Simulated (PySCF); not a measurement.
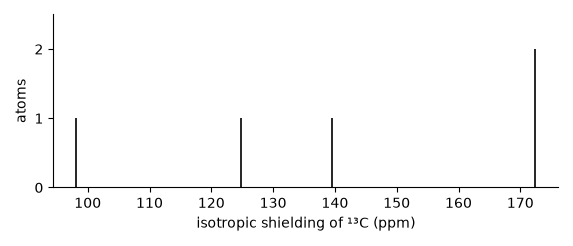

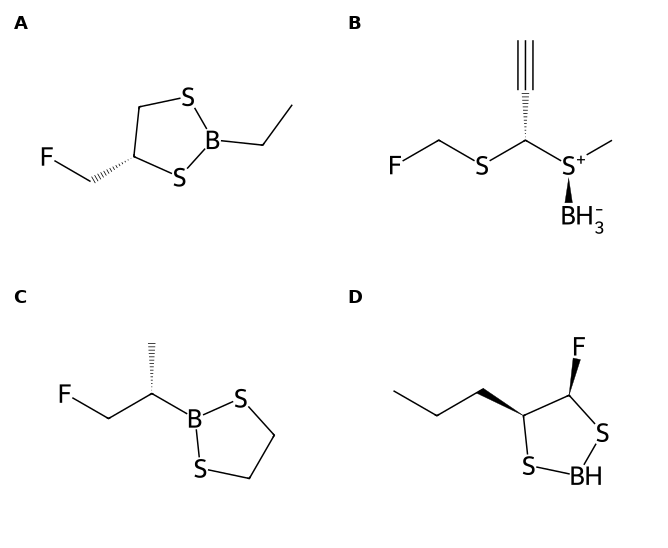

The sticks are computed shieldings of one of the molecules, for one fixed geometry (GFN2-xTB) with near-equal lines merged to their mean. Low shielding means a high chemical shift. Method: GIAO PBE0/pcSseg-1 NMR shielding, non-relativistic, gas phase (PySCF 2.14.0).

Match the spectrum to a structure.

Answer. A, `CCB1SC[C@@H](CF)S1`. Its 5 C atoms give lines at 98.1, 124.9, 139.5, 172.5 (2 atoms) ppm.

The geometry is semi-empirical. Around B such bond lengths and angles can be off by a tenth of an ångström or more and by several degrees, and values that hang on the shape move with them.

Run times: 4 timed runs behind this (PBE0/pcSseg-1 NMR shielding; inputs of 19 atoms) needed 42 to 45 s of wall time each, on one thread of Arm Neoverse V2. The hosts were shared with other jobs.
